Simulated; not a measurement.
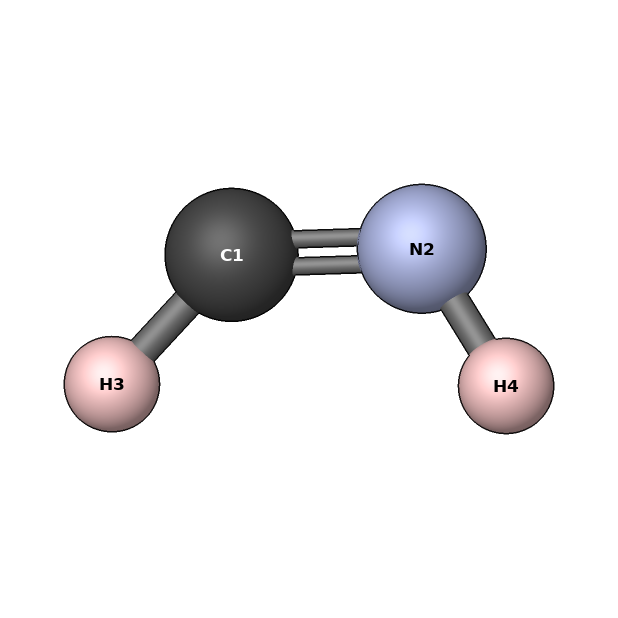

The questions are on Mulliken charges. The species is neutral and a spin doublet. Computed geometry: PBE0-D4/def2-TZVP optimisation. No frequency run is at hand to confirm it as a minimum. Level of theory: UKS PBE0-D4/def2-TZVP.

Give the Mulliken charges atom by atom.

```
atom  value (e)
  C1      −0.11
  N2      −0.27
  H3       0.15
  H4       0.23
```

Mulliken values depend strongly on the basis set and can even reverse the polarity of a bond.

Timing: the PBE0-D4/def2-TZVP relaxation behind this (4 atoms in its input) took 5 s (wall time) on 2 threads (processor not recorded). The program was a development build.
